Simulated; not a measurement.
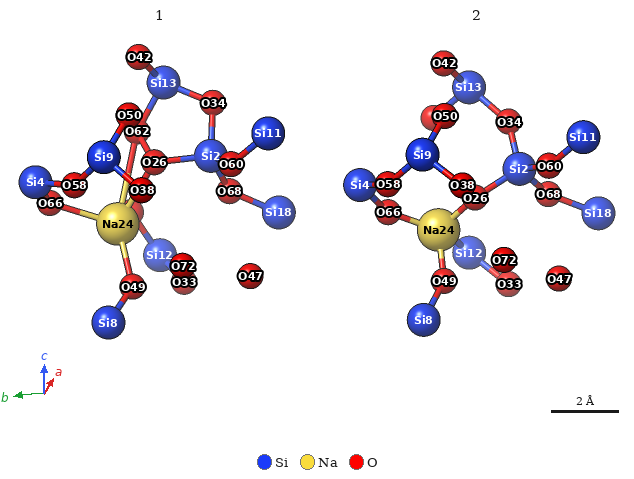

Two geometries of a defect cell of composition Si$_{22}$Na$_{2}$O$_{48}$, drawn at one scale. One is the start of a relaxation, the other its converged end. Style: ball-and-stick. Shown: the atoms within 4.2 Å of the atom that moves most (axes of the cell of the calculation (origin shifted)), from a free direction.

Level of theory: DFT, PBEsol, PAW, plane waves. Settings: plane-wave cutoff 420 eV; k-point mesh 1 × 1 × 1; mesh shifted by (0.25, 0.25, 0.25); collinear spin; atoms relaxed in a fixed cell; force threshold 0.03 eV/Å; at most 80 steps.

Question: Which of the two is the end point?

Answer: Structure 1 is the relaxed one. An O atom moves most: 1.12 Å roughly along [2 1 2]. Largest moves by element: O 1.12 Å, Si 0.49 Å, Na 0.42 Å. The lattice vectors keep their values. Among the contacts that change: O–O 3.432 → 1.469 Å, Na–O 3.629 → 2.844 Å, Na–O 1.606 → 2.247 Å, Na–O 1.646 → 2.256 Å. New bonds form, among them: O–O (3.43 → 1.47 Å). Bond angles that change, for instance: Si–O–Si 145.8° → 112.1°, Si–O–Na 142.5° → 111.1°, Si–O–Na 144.2° → 116.4°. Over 17 geometry steps the energy falls by 18.363 eV per cell of the calculation. The largest force component goes from 8.9 to 0.029 eV/Å. The program noted that the starting moments weren't kept. The run may lie on a higher electronic state than the lowest, so the end point isn't shown to be the ground-state structure.

Time and hardware: the PBEsol relaxation behind this (72 atoms in its input) took 25 s of wall time on one NVIDIA GB200 GPU, with 8 threads of Arm Neoverse V2. The command was `dft run in.yaml --threads 8 --pin off --max-ram 118750MiB --runs-dir r --events-out ev --progress --plain --backend cuda --devices 0, --max-vram 170GiB`. The host was shared with other jobs. The program was a development build.
